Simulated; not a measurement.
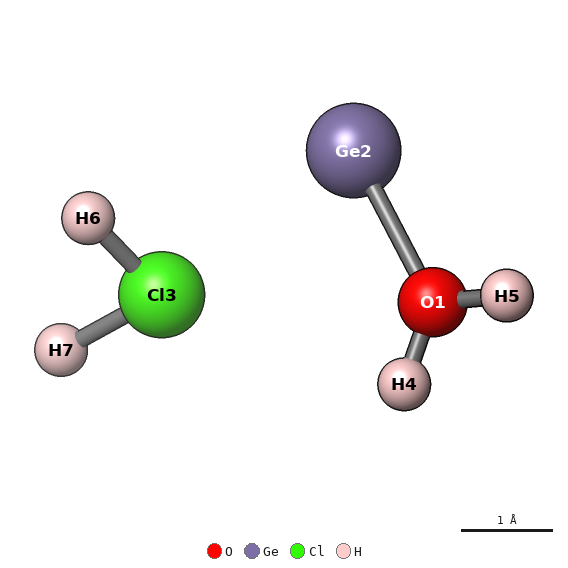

Charge +1, singlet. The computed structure is the end point of a PBE0-D4/def2-TZVP optimisation. No frequency run is at hand to confirm it as a minimum.

List the bonds and their lengths.

```tsv
bond	length (Å)
O1–Ge2	2.075
O1–H4	0.965
O1–H5	0.966
Cl3–H6	1.284
Cl3–H7	1.457
```

The PBE0-D4/def2-TZVP run behind this (7 atoms in its input) took 45 s (wall time) on 2 threads of Arm Neoverse V1. The host was shared, so the time is rough. The program was a development build.
